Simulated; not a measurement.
## Run report: Hf2Ga6WO16, single-point calculation (part 1 of 2)

- system: Hf2Ga6WO16 (disordered cell, 25 atoms in the cell)
- method: DFT PBE, scalar-relativistic, plane waves, PAW, no spin polarisation

It belongs to a series of runs on one base structure; here: last frame at 2160 K on a finer mesh. Figures and captions count atoms from 1; the log counts them from 0 in places.

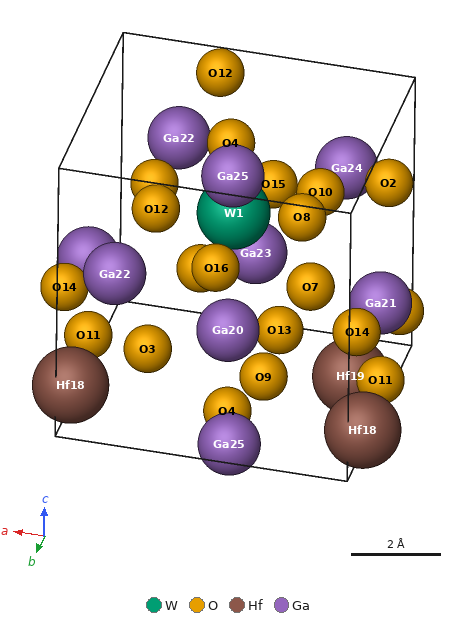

Figure 1. The structure as given in the input (spheres-only view of the cell of the calculation, seen at an oblique angle; atoms are numbered from 1 in the order of the input).

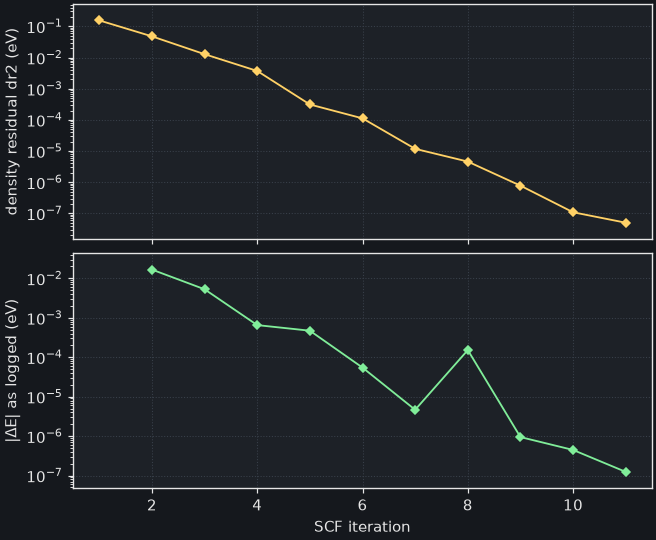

Figure 2. Convergence of the self-consistent field: density residual dr2 and size of the energy change against the SCF iteration. The residual falls at every step.

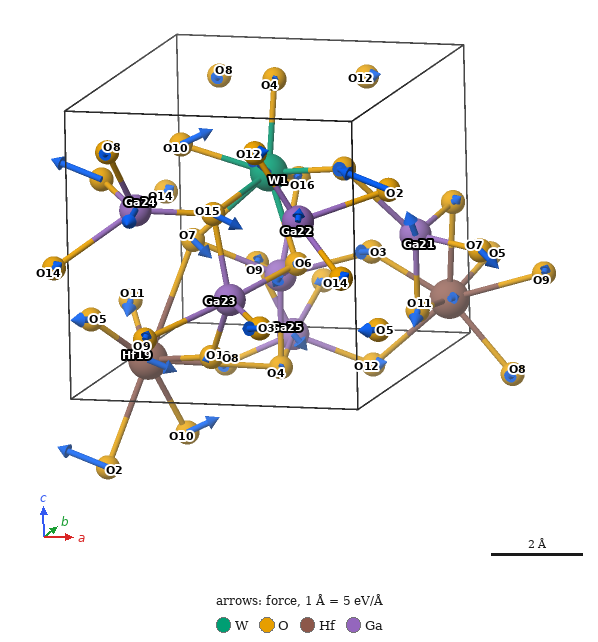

Figure 3. Forces on the atoms as blue arrows (ball-and-stick view of the cell of the calculation, seen slightly off an axis; bonded neighbours outside the cell are drawn too; atoms are numbered from 1 in the order of the input). The largest act on O2 (6.51 eV/Å); Ga24 (5.41 eV/Å); W1 (4.59 eV/Å); O10 (3.92 eV/Å), among others. The geometry is not a stationary point of this energy.

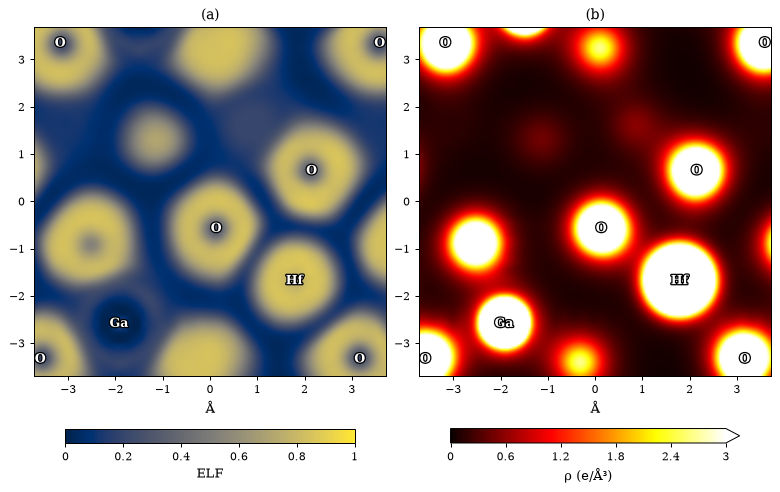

Figure 4. (a) electron localisation function; (b) valence charge density (pseudo) on the (010) plane of the calculation cell. The section cuts through O, Hf and Ga sites. Ga–O (1.83 Å): ρ at the midpoint is about 0.86 e/Å³; the ELF is about 0.40 at the midpoint. Ga–O (1.83 Å): ρ is about 0.86 e/Å³ halfway; the ELF is about 0.40 at the midpoint. Away from the nuclei the density in this plane falls to 0.04 e/Å³ at its lowest. The strong features right at Hf lie inside the PAW spheres (semicore, d or f shells) and say nothing about bonding. In a PAW calculation such maps are meaningful between the atoms, not at the nuclei.

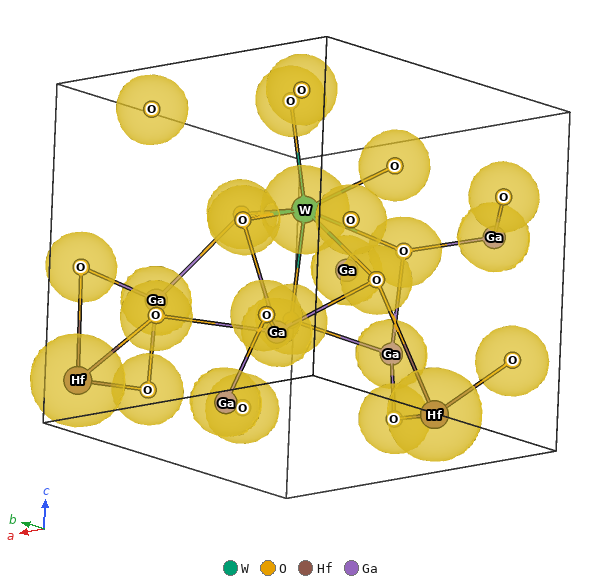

Figure 5. Isosurface of the valence charge density (pseudo) at 1.5 e/Å³ (yellow), seen at an oblique angle. Sticks mark near contacts. The outline is the calculation cell. At this value the density breaks into separate islands; it holds about 65 % of the electrons treated as valence (semicore included). It is pinched off along the Ga–O (1.64 Å), Hf–O (1.87 Å) and Ga–O (1.74 Å) contacts. On the grid the lowest density along these lines, outside the cores, is 1.3 e/Å³ (Ga–O, 1.64 Å), 1.7 e/Å³ (W–O, 1.74 Å), 1.2 e/Å³ (Hf–O, 1.87 Å) and 1 e/Å³ (Ga–O, 1.74 Å).

These pictures come from the run below.

**Input file**
```yaml
crystal:
  lattice:
    - [6.754696, 0.07035, 0.21337]
    - [0.07035, 6.652536, -0.190671]
    - [0.21337, -0.190671, 6.689251]
  atoms:
    - { symbol: W, position: [0.5055967683, 0.5100750716, 0.6696017589] }
    - { symbol: O, position: [0.0394242048, 0.2123855302, 0.7078861499] }
    - { symbol: O, position: [0.7162102259, 0.8667430068, 0.3069496385] }
    - { symbol: O, position: [0.5003726317, 0.5905022343, 0.9717313081] }
    - { symbol: O, position: [0.0012656142, 0.1908615696, 0.225653987] }
    - { symbol: O, position: [0.6384466044, 0.4035408043, 0.3854314994] }
    - { symbol: O, position: [0.2425388723, 0.4939166416, 0.4297101546] }
    - { symbol: O, position: [0.1910254121, 0.8850920615, 0.8946596588] }
    - { symbol: O, position: [0.3237049965, 0.846552303, 0.2592045218] }
    - { symbol: O, position: [0.2202717908, 0.4622237664, 0.7691466619] }
    - { symbol: O, position: [0.9758104161, 0.6053446369, 0.1818022702] }
    - { symbol: O, position: [0.6738215318, 0.9657970525, 0.8875200724] }
    - { symbol: O, position: [0.4055698245, 0.2213615532, 0.1020352288] }
    - { symbol: O, position: [0.003429938, 0.8674112649, 0.4895741975] }
    - { symbol: O, position: [0.4433831935, 0.1697662876, 0.6136538335] }
    - { symbol: O, position: [0.5131145455, 0.7521438051, 0.5858357016] }
    - { symbol: O, position: [0.7879009684, 0.4600240885, 0.7066551612] }
    - { symbol: Hf, position: [0.9715161671, 0.8974299549, 0.1442108803] }
    - { symbol: Hf, position: [0.1299755022, 0.3586601844, 0.0457784356] }
    - { symbol: Ga, position: [0.4973433757, 0.612742661, 0.284015879] }
    - { symbol: Ga, position: [0.9851926657, 0.576821387, 0.4538970741] }
    - { symbol: Ga, position: [0.8028561763, 0.0067435152, 0.6439390157] }
    - { symbol: Ga, position: [0.5090595922, 0.1312134411, 0.3279302833] }
    - { symbol: Ga, position: [0.2203276205, 0.0474171304, 0.6504833168] }
    - { symbol: Ga, position: [0.4306222344, 0.8806192859, 0.0069820568] }
basis:
  ecutwfc: 420
kpoints:
  mp_grid: { grid: [3, 3, 3] }
hamiltonian:
  xc: pbe
scf:
  occupations: { method: fermi_dirac, width: 0.1861 }
output:
  forces: true
  stress: true
  eigenvalues: true
  populations: true
  write_density: true
  write_potential: true
  elf: true
  volumetric_format: npy
```

Command:
```bash
dft run input.yaml --threads 2 --pin off --max-ram 5120MiB --backend cpu --events-out ev --progress --plain --runs-dir out
```

**The program's output**
```
band count auto-derived: 149 (N_el = 240.0; filled up to band 120; 145 by the electrons, moments and atoms)
Engine: dft, aarch64-unknown-linux-gnu
Pseudopotentials: kind: paw
Pseudopotential: W, paw, valence charge 14, recommended cutoff 420 eV (normal), W.paw
Pseudopotential: O, paw, valence charge 6, recommended cutoff 420 eV (normal), O.paw
Pseudopotential: Hf, paw, valence charge 26, recommended cutoff 420 eV (normal), Hf.paw
Pseudopotential: Ga, paw, valence charge 13, recommended cutoff 420 eV (normal), Ga.paw
Functional definition: PBE
  parameter kappa = 0.804
  parameter beta = 0.06672455060314922
  exchange = pbe_x(kappa = kappa, mu = beta*pi^2/3)
  correlation = pbe_c(beta = beta)
Crystal: 25 atoms, lattice volume = 300.000 Å³
Basis set: ecut = 420 eV, 5873 PW (Γ), exchange–correlation on 96×90×90 points (8 copies of the dense FFT grid, shifted against one another)
Bands: 149, of which v1, the nominal top of the filled ones, is band 120 counted from 1 (119 counted from 0)
Symmetry: 1 space group operations
Space group: P1 (ITA 1), of the structure as read, at distance tolerance 6.7e-5 Å
k-points: 14 of 27 (time reversal used)
Non-local potential: W, projectors of the file, l = 0: 3, l = 1: 2, l = 2: 2, l = 3: 1
Non-local potential: O, projectors of the file, l = 0: 2, l = 1: 2, l = 2: 1
Non-local potential: Hf, projectors of the file, l = 0: 3, l = 1: 2, l = 2: 2, l = 3: 3
Non-local potential: Ga, projectors of the file, l = 0: 2, l = 1: 2, l = 2: 3, l = 3: 1
PAW form: soft (Blöchl's): semilocal exchange-correlation on the pseudo side does not see the compensation charge
PAW one-centre angular grid: W, 590 points (default); XC on 64 Gauss nodes
PAW one-centre angular grid: O, 110 points (default); XC on 64 Gauss nodes
PAW one-centre angular grid: Hf, 590 points (default); XC on 64 Gauss nodes
PAW one-centre angular grid: Ga, 590 points (default); XC on 64 Gauss nodes
Initial density: superposition of atomic densities (neutral atoms: chi_scale 0, normalization atom), corrected by the library's trained network
Initial wavefunctions: pseudopotential atomic-orbital guess
Functional: x = pbe(κ = 0.804, μ = 0.2195149727645171), c = pbe(β = 0.06672455060314922)
SCF iter   1: F=—  HF=-73606.518094 eV  |F-HF|=—  |Δ(HF+E_count)|=         —  Δρ=7.39e-3  dr2=1.55e-1  ethr=1.77e-3  ⟨swp⟩=5.0  Hψ=7914  notcnv=0  defer=19
preconditioner: auto → Resta (q_TF=auto, 2.629 Å⁻¹)  ε∞=5.1  [insulator: Δε(μ)=0.802 eV  Ē_g=16.043 eV  σ=0.186 eV  W_gap=0.65  n_scr=86 (ndim 8)  ℏωp=32.4 eV  f_vac=0.074  D(μ)=0.39/eV (n_scr^D=0)  ε∞_Penn≈5.1]
SCF iter   2: F=—  HF=-73606.501388 eV  |F-HF|=—  |Δ(HF+E_count)|=   1.67e-2  Δρ=4.75e-3  dr2=4.78e-2  ethr=6.48e-5  ⟨swp⟩=2.0  Hψ=3717  notcnv=0  defer=19
SCF iter   3: F=—  HF=-73606.496098 eV  |F-HF|=—  |Δ(HF+E_count)|=   5.29e-3  Δρ=2.14e-3  dr2=1.28e-2  ethr=1.99e-5  ⟨swp⟩=2.0  Hψ=3342  notcnv=0  defer=19
SCF iter   4: F=—  HF=-73606.495445 eV  |F-HF|=—  |Δ(HF+E_count)|=   6.53e-4  Δρ=1.10e-3  dr2=3.71e-3  ethr=5.33e-6  ⟨swp⟩=2.2  Hψ=2472  notcnv=0  defer=19
SCF iter   5: F=—  HF=-73606.494974 eV  |F-HF|=—  |Δ(HF+E_count)|=   4.71e-4  Δρ=2.72e-4  dr2=3.12e-4  ethr=1.55e-6  ⟨swp⟩=2.0  Hψ=3306  notcnv=0  defer=19
SCF iter   6: F=—  HF=-73606.495029 eV  |F-HF|=—  |Δ(HF+E_count)|=   5.46e-5  Δρ=1.83e-4  dr2=1.12e-4  ethr=1.30e-7  ⟨swp⟩=2.0  Hψ=3354  notcnv=0  defer=19
SCF iter   7: F=—  HF=-73606.495034 eV  |F-HF|=—  |Δ(HF+E_count)|=   4.66e-6  Δρ=6.00e-5  dr2=1.18e-5  ethr=4.68e-8  ⟨swp⟩=2.0  Hψ=3351  notcnv=0  defer=19
SCF iter   8: F=—  HF=-73606.494882 eV  |F-HF|=—  |Δ(HF+E_count)|=   1.52e-4  Δρ=3.75e-5  dr2=4.60e-6  ethr=4.90e-9  ⟨swp⟩=2.0  Hψ=3643  notcnv=0  defer=19
SCF iter   9: F=—  HF=-73606.494883 eV  |F-HF|=—  |Δ(HF+E_count)|=   9.46e-7  Δρ=1.45e-5  dr2=7.77e-7  ethr=1.92e-9  ⟨swp⟩=2.0  Hψ=3351  notcnv=0  defer=19
SCF iter  10: F=—  HF=-73606.494883 eV  |F-HF|=—  |Δ(HF+E_count)|=   4.46e-7  Δρ=5.18e-6  dr2=1.09e-7  ethr=3.24e-10  ⟨swp⟩=2.0  Hψ=3351  notcnv=0  defer=19
SCF iter  11: F=-73606.494884 eV  HF=-73606.494884 eV  |F-HF|=1.60e-8  |Δ(HF+E_count)|=   1.24e-7  Δρ=4.09e-6  dr2=5.04e-8  ethr=4.17e-11  ⟨swp⟩=15.6  Hψ=14483  notcnv=0
SCF 1 converged in 11 iterations: F = -73606.494884 eV  dr2 = 5.04e-8
  greatest PAW one-centre occupation: 1.000 electrons in one spin orbital (limit 2), on the W atom at site 0 (counted from 0), in its partial waves of l = 0
SCF converged after 11 iterations
Free energy (F): -73606.494884 eV
Harris-Foulkes:  -73606.494884 eV  (|F-HF|=1.60e-8)
Internal energy: -73606.409719 eV  (E = F + TS)
E sigma→0 (E₀):  -73606.452301 eV
Entropy (-TS):   -0.085164 eV (-3.407 meV/atom)
Fermi energy:    10.273620 eV
--- Per-component energies (eV) ---
  E_band       = -828.113321
  E_kinetic    = 4773.555418
  E_local      = -31614.066460  (includes V_loc(G=0)·N_el)
  E_nonlocal   = 871.897232
  E_hartree    = 14065.735337
  E_xc         = -2445.089182
  E_vxc        = -2604.978404  (∫ρ·V_xc dr)
  E_paw        = -36920.723554  (= ΣΔE_a)
  E_vpaw       = -386.036925  (= ΣTr[D̂ρ^β])
  E_aug_tail   = 0.038078  (compensation charges beyond the density's cutoff)
  E_ewald      = -22337.756590
  E_smearing   = -0.085164  (= −TS)
  E_closure    = -0.000000  (closes the sum)
  Σ components = -73606.494884   (vs F -73606.494884, Δ=0.00e0)
--- Forces (eV/Å), atoms counted from 1 ---
  atom   1  W     -1.05769145    -3.40236747     2.89213033
  atom   2  O     -6.23141834     0.80808852     1.68637657
  atom   3  O     -2.81433343     1.88095907    -0.80367107
  atom   4  O      0.15745504     0.40126152     0.24189928
  atom   5  O     -1.60070487    -2.22834212     0.44386149
  atom   6  O     -0.54703510     0.24377676    -0.18877498
  atom   7  O      2.31046768    -0.38176483    -1.86458883
  atom   8  O     -1.11050259     0.96391992    -1.05000170
  atom   9  O      0.03800408     1.03269306     0.74102760
  atom  10  O      3.25734539     1.57748524     1.51325278
  atom  11  O      0.18417866    -1.81879215    -1.41947786
  atom  12  O      1.76791457    -0.20083162     0.47420981
  atom  13  O     -0.97773016    -0.46933737    -0.33014362
  atom  14  O      1.08314717    -0.16638127     0.79827012
  atom  15  O      3.29015438     0.37682273    -1.63246785
  atom  16  O     -0.52065055     0.67843247     0.41178194
  atom  17  O     -1.86204077     1.79702395    -0.83346006
  atom  18  Hf     0.64169225     1.42429392    -0.08135416
  atom  19  Hf     2.81965380     1.47582288    -1.60141916
  atom  20  Ga    -1.13500714     0.51590851    -1.56989734
  atom  21  Ga    -0.45912561    -1.11090750     2.98660368
  atom  22  Ga    -0.18009989     1.08860669     1.24609698
  atom  23  Ga     0.52558426     0.20339718     0.06553239
  atom  24  Ga     1.04004639    -5.31034764    -0.10815145
  atom  25  Ga     1.38060447     0.62054575    -2.01771141
  max |Σ_I F_I| component: 9.18e-5 eV/Å
--- Stress (GPa, compression-positive) ---
       -1.650356      -3.493077      -0.701676
       -3.493077       7.989860      -2.321537
       -0.701675      -2.321536       3.244046
  P = ⅓ Tr σ = 3.1945 GPa (31.945 kbar)
```

Time and hardware: the PBE single point behind this (25 atoms in its input) took 66 s of wall time on 2 threads of Arm Neoverse V2, with a peak memory of 1.1 GiB. The host was shared, and the program was a development build.
